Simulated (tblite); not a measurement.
**C6H14OSi2: geometry relaxation (part 1 of 2)**

C6H14OSi2, computed with GFN2-xTB geometry optimisation, gas phase (tblite 0.8.0).

It belongs to a series of runs on one base structure; here: H on C replaced by CH2SiH3.

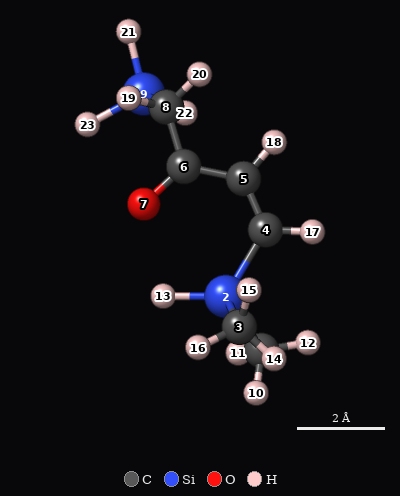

Figure 1. The structure as given in the input (ball-and-stick view, seen at an oblique angle; atoms are numbered from 1 in the order of the input).

## Input file
```
{"job": {"kind": "relax", "xc": "GFN2-xTB", "basis": "xTB"}, "charge": 0, "multiplicity": 1}
C      2.659100    -1.760700     0.201900
Si     1.737400    -0.140200     0.550100
C      3.118600     1.144700     0.754700
C      0.821700     0.280000    -0.939200
C     -0.470700     0.526800    -1.009500
C     -1.386800     0.515600     0.089500
O     -1.063400     0.261400     1.291200
C     -2.792300     0.829200    -0.151900
Si    -3.943200    -0.616100    -0.006800
H      3.604600    -1.671000     0.784500
H      2.100600    -2.621000     0.606100
H      2.922900    -1.872100    -0.851500
H      1.046200    -0.182200     1.832300
H      4.065300     0.806700     0.345500
H      2.783700     2.087700     0.272400
H      3.226300     1.330000     1.854700
H      1.384800     0.329300    -1.877700
H     -0.874600     0.766500    -2.007500
H     -3.064800     1.612800     0.617700
H     -2.964700     1.353600    -1.128700
H     -5.331700    -0.160600    -0.315100
H     -3.566300    -1.780000    -0.793700
H     -4.017300    -1.013600     1.436900
```

The first line tells a small driver script what to run in tblite; the rest is the geometry in Å.

Launch command:
```bash
OMP_NUM_THREADS=1 python <driver script> task.json out
```

## Output
```
step      E/eV     max force
  0    -746.34842    3.749
  1    -746.65953    3.734
  2    -746.76902    0.962
  3    -746.80568    0.619
  4    -746.86489    0.366
  5    -746.89453    0.414
  6    -746.92500    0.307
  7    -746.93861    0.205
  8    -746.94751    0.236
  9    -746.95408    0.252
 10    -746.96068    0.192
 11    -746.96609    0.164
 12    -746.97006    0.173
 13    -746.97346    0.193
 14    -746.97726    0.147
 15    -746.98103    0.130
 16    -746.98386    0.126
 17    -746.98578    0.101
 18    -746.98748    0.097
 19    -746.98917    0.088
 20    -746.99063    0.075
 21    -746.99186    0.092
 22    -746.99314    0.101
 23    -746.99482    0.103
 24    -746.99672    0.125
 25    -746.99829    0.095
 26    -746.99941    0.063
 27    -747.00053    0.074
 28    -747.00187    0.095
 29    -747.00319    0.078
 30    -747.00422    0.061
 31    -747.00496    0.061
 32    -747.00563    0.054
 33    -747.00634    0.059
 34    -747.00699    0.046
 35    -747.00758    0.050
 36    -747.00824    0.055
 37    -747.00909    0.074
 38    -747.01010    0.082
 39    -747.01122    0.088
 40    -747.01255    0.115
 41    -747.01434    0.119
 42    -747.01671    0.122
 43    -747.01928    0.107
 44    -747.02146    0.116
 45    -747.02327    0.116
 46    -747.02539    0.113
 47    -747.02807    0.131
 48    -747.02982    0.215
 49    -747.03267    0.183
 50    -747.03605    0.132
 51    -747.03935    0.094
 52    -747.04399    0.135
 53    -747.04665    0.151
 54    -747.04969    0.123
 55    -747.05209    0.120
 56    -747.05473    0.167
 57    -747.05704    0.139
 58    -747.06031    0.139
 59    -747.06440    0.098
 60    -747.06651    0.126
 61    -747.06890    0.180
 62    -747.07082    0.158
 63    -747.07300    0.214
 64    -747.07497    0.139
 65    -747.07740    0.122
 66    -747.08002    0.105
 67    -747.08189    0.126
 68    -747.08340    0.095
 69    -747.08494    0.079
 70    -747.08610    0.065
 71    -747.08732    0.071
 72    -747.08851    0.078
 73    -747.08989    0.077
 74    -747.09159    0.080
 75    -747.09393    0.084
 76    -747.09639    0.106
 77    -747.09833    0.077
 78    -747.09938    0.051
 79    -747.09999    0.082
 80    -747.10072    0.075
 81    -747.10202    0.093
 82    -747.10490    0.115
 83    -747.10702    0.127
 84    -747.10969    0.134
 85    -747.11257    0.125
 86    -747.11619    0.182
 87    -747.12011    0.202
 88    -747.12396    0.157
 89    -747.12808    0.135
 90    -747.13232    0.190
 91    -747.13610    0.232
 92    -747.13921    0.202
 93    -747.14207    0.122
 94    -747.14485    0.109
 95    -747.14845    0.173
 96    -747.15153    0.215
 97    -747.15572    0.202
 98    -747.16009    0.150
 99    -747.16440    0.112
100    -747.16622    0.110
101    -747.16840    0.106
102    -747.17003    0.119
103    -747.17242    0.107
104    -747.17561    0.150
105    -747.17945    0.141
106    -747.18282    0.105
107    -747.18560    0.152
108    -747.18806    0.144
109    -747.19154    0.184
110    -747.19634    0.147
111    -747.19962    0.114
112    -747.20142    0.104
113    -747.20286    0.085
114    -747.20462    0.103
115    -747.20567    0.101
116    -747.20677    0.065
117    -747.20739    0.058
118    -747.20793    0.044
119    -747.20854    0.071
120    -747.20942    0.078
121    -747.21040    0.062
122    -747.21116    0.043
123    -747.21159    0.039
124    -747.21192    0.041
125    -747.21238    0.046
126    -747.21307    0.059
127    -747.21386    0.056
128    -747.21455    0.048
129    -747.21516    0.056
130    -747.21589    0.082
131    -747.21693    0.092
132    -747.21826    0.090
133    -747.21951    0.082
134    -747.22051    0.066
135    -747.22152    0.072
136    -747.22297    0.091
137    -747.22522    0.102
138    -747.22809    0.135
139    -747.23069    0.120
140    -747.23268    0.091
141    -747.23398    0.157
142    -747.23555    0.092
143    -747.23689    0.056
144    -747.23765    0.057
145    -747.23817    0.053
146    -747.23894    0.046
147    -747.23968    0.047
148    -747.24033    0.047
149    -747.24085    0.078
150    -747.24141    0.051
151    -747.24196    0.042
152    -747.24242    0.039
153    -747.24267    0.039
154    -747.24305    0.044
155    -747.24337    0.046
156    -747.24379    0.037
157    -747.24425    0.044
158    -747.24473    0.037
159    -747.24511    0.038
160    -747.24541    0.036
161    -747.24568    0.034
162    -747.24600    0.033
163    -747.24630    0.033
164    -747.24652    0.029
165    -747.24671    0.030
166    -747.24695    0.032
167    -747.24725    0.043
168    -747.24756    0.043
169    -747.24784    0.037
170    -747.24804    0.025
171    -747.24820    0.025
172    -747.24836    0.023
173    -747.24851    0.028
174    -747.24865    0.022
175    -747.24876    0.017
176    -747.24883    0.017
177    -747.24888    0.016
178    -747.24895    0.017
179    -747.24902    0.020
180    -747.24910    0.021
181    -747.24918    0.021
182    -747.24927    0.021
183    -747.24940    0.022
184    -747.24955    0.027
185    -747.24973    0.032
186    -747.24991    0.030
187    -747.25010    0.030
188    -747.25029    0.029
189    -747.25049    0.026
190    -747.25063    0.023
191    -747.25072    0.022
192    -747.25080    0.023
193    -747.25085    0.018
194    -747.25090    0.013
195    -747.25094    0.012
196    -747.25097    0.015
197    -747.25101    0.016
198    -747.25105    0.015
199    -747.25109    0.014
200    -747.25114    0.017
201    -747.25122    0.021
202    -747.25132    0.024
203    -747.25144    0.022
204    -747.25156    0.022
205    -747.25168    0.023
206    -747.25177    0.026
207    -747.25187    0.022
208    -747.25197    0.021
209    -747.25207    0.021
210    -747.25218    0.023
211    -747.25228    0.024
212    -747.25237    0.019
213    -747.25246    0.017
214    -747.25253    0.019
215    -747.25260    0.021
216    -747.25268    0.021
217    -747.25281    0.020
218    -747.25293    0.022
219    -747.25305    0.023
220    -747.25317    0.023
221    -747.25330    0.030
222    -747.25346    0.030
223    -747.25363    0.026
224    -747.25373    0.038
225    -747.25381    0.022
226    -747.25388    0.017
227    -747.25395    0.012
228    -747.25400    0.014
229    -747.25405    0.012
230    -747.25409    0.009
```

## Trajectory as extended XYZ (Å, eV, eV/Å), 10 of the 231 frames kept, from step=0 to step=230
```
23
Properties=species:S:1:pos:R:3:forces:R:3 step=0 energy=-746.34842
C     2.6591   -1.7607    0.2019    0.5530  -0.1680   0.7440
Si    1.7374   -0.1402    0.5501    1.0870  -0.6270   2.2280
C     3.1186    1.1447    0.7547   -0.3940   0.8580   0.6140
C     0.8217    0.2800   -0.9392    0.0580   0.2310  -1.7360
C    -0.4707    0.5268   -1.0095   -0.5930   0.2550  -1.5660
C    -1.3868    0.5156    0.0895    0.4550  -0.6870   3.6570
O    -1.0634    0.2614    1.2912   -0.4780   0.4830  -2.9620
C    -2.7923    0.8292   -0.1519   -0.5470   2.7160  -0.7000
Si   -3.9432   -0.6161   -0.0068   -1.3560  -0.9140   1.2520
H     3.6046   -1.6710    0.7845   -0.6170  -0.3870  -0.5030
H     2.1006   -2.6210    0.6061    0.4260   0.3050  -0.5600
H     2.9229   -1.8721   -0.8515   -0.1620  -0.2770   0.3210
H     1.0462   -0.1822    1.8323    0.1730  -0.1750  -0.0220
H     4.0653    0.8067    0.3455   -0.0890   0.2720   0.0540
H     2.7837    2.0877    0.2724    0.6320  -0.4760   0.4080
H     3.2263    1.3300    1.8547    0.1710   0.0130  -1.1160
H     1.3848    0.3293   -1.8777   -0.1270   0.0100   0.2430
H    -0.8746    0.7665   -2.0075   -0.2280  -0.0540   0.5600
H    -3.0648    1.6128    0.6177    0.0130  -0.9120  -0.5410
H    -2.9647    1.3536   -1.1287    0.3010  -0.4940   0.5200
H    -5.3317   -0.1606   -0.3151    0.4710  -0.0770  -0.1270
H    -3.5663   -1.7800   -0.7937    0.1110   0.0170  -0.2070
H    -4.0173   -1.0136    1.4369    0.1420   0.0850  -0.5620
23
Properties=species:S:1:pos:R:3:forces:R:3 step=26 energy=-746.99941
C     2.6834   -1.7966    0.2248    0.0230  -0.0230   0.0220
Si    1.8053   -0.1587    0.6717    0.0510  -0.0070   0.0140
C     3.1273    1.2261    0.7563    0.0040   0.0250   0.0000
C     0.7860    0.2463   -0.8767   -0.0010  -0.0070  -0.0160
C    -0.5163    0.4962   -1.0091   -0.0160   0.0040  -0.0090
C    -1.4562    0.5287    0.1199    0.0050   0.0210   0.0540
O    -1.1242    0.2205    1.2497    0.0010   0.0110   0.0330
C    -2.8580    0.9350   -0.1929   -0.0100   0.0000   0.0400
Si   -3.9774   -0.6046    0.0333    0.0110  -0.0130  -0.0270
H     3.6170   -1.8834    0.7705    0.0220  -0.0180   0.0460
H     2.0700   -2.6498    0.4961   -0.0030  -0.0280  -0.0500
H     2.9226   -1.8806   -0.8319   -0.0450   0.0290   0.0060
H     1.1804   -0.3166    1.9773   -0.0290   0.0240   0.0190
H     4.0541    0.9384    0.2687   -0.0320  -0.0330  -0.0290
H     2.7884    2.1471    0.2921   -0.0260   0.0220   0.0070
H     3.3691    1.4559    1.7891    0.0070   0.0040   0.0090
H     1.3813    0.2752   -1.7843   -0.0110   0.0030  -0.0470
H    -0.9505    0.7201   -1.9759    0.0110  -0.0050  -0.0620
H    -3.1843    1.6681    0.5429   -0.0010   0.0330   0.0260
H    -2.9545    1.3731   -1.1843    0.0160  -0.0380   0.0090
H    -5.3375   -0.2193   -0.3520    0.0050   0.0240  -0.0080
H    -3.4899   -1.6594   -0.8552    0.0040  -0.0330  -0.0290
H    -3.9410   -1.0348    1.4259    0.0150   0.0060  -0.0080
23
Properties=species:S:1:pos:R:3:forces:R:3 step=51 energy=-747.03935
C     2.6538   -1.8039    0.2641    0.0250  -0.0390   0.0080
Si    1.7970   -0.1617    0.7331    0.0500  -0.0010  -0.0180
C     3.0758    1.2598    0.6827    0.0060   0.0280  -0.0120
C     0.7564    0.1378   -0.8251   -0.0040  -0.0050   0.0170
C    -0.5358    0.4353   -0.9435    0.0000   0.0240   0.0260
C    -1.4187    0.6418    0.2169   -0.0260  -0.0030  -0.0510
O    -1.0300    0.5254    1.3643   -0.0040   0.0270  -0.0550
C    -2.8332    0.9701   -0.1204    0.0210  -0.0050  -0.0010
Si   -3.8932   -0.6263   -0.0613    0.0070   0.0690   0.0290
H     3.4336   -2.0649    0.9706    0.0190   0.0030   0.0480
H     1.9420   -2.6246    0.2466    0.0170  -0.0020  -0.0010
H     3.1140   -1.7486   -0.7184    0.0050  -0.0090  -0.0070
H     1.2257   -0.2938    2.0660   -0.0380   0.0050   0.0010
H     3.8477    1.0839   -0.0615   -0.0260  -0.0200  -0.0110
H     2.5990    2.2050    0.4406   -0.0040   0.0240   0.0250
H     3.5731    1.3831    1.6388   -0.0030  -0.0300   0.0260
H     1.3258    0.0346   -1.7431   -0.0340  -0.0050  -0.0650
H    -0.9942    0.5692   -1.9178   -0.0130  -0.0150   0.0330
H    -3.2470    1.6583    0.6178    0.0570  -0.0270  -0.0100
H    -2.9031    1.4217   -1.1091   -0.0280   0.0250   0.0470
H    -5.2378   -0.1695   -0.4220   -0.0460  -0.0780   0.0240
H    -3.4183   -1.6027   -1.0411    0.0450   0.0150  -0.0470
H    -3.8377   -1.2029    1.2778   -0.0250   0.0220  -0.0060
23
Properties=species:S:1:pos:R:3:forces:R:3 step=77 energy=-747.09833
C     2.7025   -1.8216    0.3610   -0.0130   0.0230   0.0130
Si    1.7366   -0.1974    0.6678    0.0310   0.0340   0.0170
C     2.9748    1.2574    0.6220   -0.0340   0.0070  -0.0070
C     0.6487   -0.0378   -0.8799   -0.0030  -0.0340  -0.0170
C    -0.6114    0.3872   -0.9532    0.0080  -0.0160  -0.0130
C    -1.3569    0.8554    0.2226   -0.0090  -0.0030  -0.0380
O    -0.8226    1.0436    1.2977    0.0560   0.0180   0.0500
C    -2.8186    1.0589    0.0040   -0.0180  -0.0170   0.0080
Si   -3.7418   -0.6127   -0.1524    0.0130   0.0700  -0.0200
H     3.2013   -2.1404    1.2696    0.0510  -0.0010   0.0250
H     2.0492   -2.6335    0.0560   -0.0260   0.0040  -0.0130
H     3.4645   -1.7091   -0.4031    0.0100   0.0100  -0.0370
H     1.0822   -0.3223    1.9658   -0.0040  -0.0340   0.0060
H     3.4496    1.3508   -0.3531   -0.0400  -0.0100   0.0380
H     2.4855    2.2018    0.8437   -0.0030  -0.0480  -0.0080
H     3.7634    1.1138    1.3555   -0.0370  -0.0040  -0.0050
H     1.1063   -0.3660   -1.8067    0.0300  -0.0240  -0.0120
H    -1.1581    0.3897   -1.8892    0.0110   0.0360  -0.0130
H    -3.2342    1.6102    0.8473   -0.0080   0.0390  -0.0140
H    -2.9743    1.6377   -0.9069   -0.0230  -0.0350   0.0140
H    -5.1325   -0.2653   -0.4555   -0.0070  -0.0400   0.0060
H    -3.1718   -1.4008   -1.2455    0.0050   0.0090  -0.0300
H    -3.6471   -1.3726    1.0885    0.0090   0.0170   0.0500
```

The GFN2-xTB geometry optimisation behind this (23 atoms in its input) needed 8.2 s of wall time on one thread of Intel Xeon at 2.5 GHz, with a peak memory of 0.18 GiB. The host was shared with other jobs, which can slow a run.
